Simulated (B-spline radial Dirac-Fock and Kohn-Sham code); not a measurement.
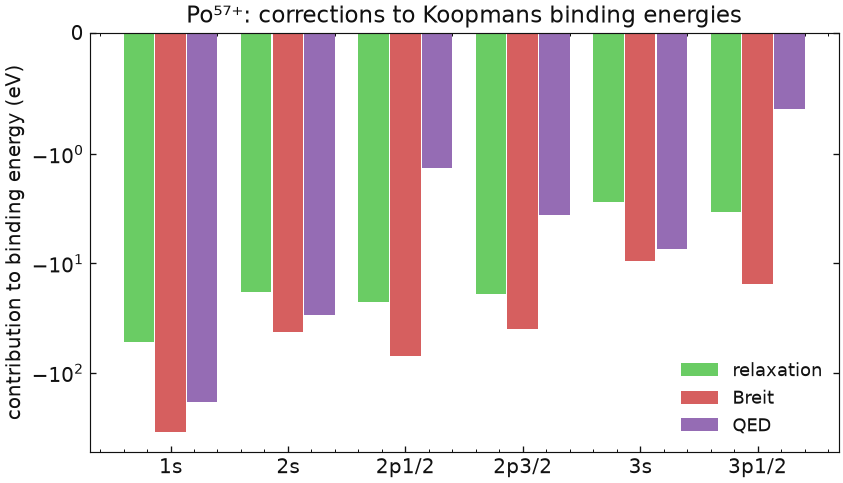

Bars give the relaxation, Breit and QED contributions (eV) to the binding energies of the deepest subshells, counted from the Koopmans value, on an axis that is logarithmic beyond ±1 eV. It refers to Po⁵⁷⁺, configuration [Ar] 3d9. Computed with a radial B-spline solver: Dirac–Fock ΔSCF (average of configuration, Fermi nucleus, Breit and QED terms, no correlation). Open shells are averaged over j.

For which subshell is the relaxation energy largest in size?

Answer. 1s, −52.9 eV.
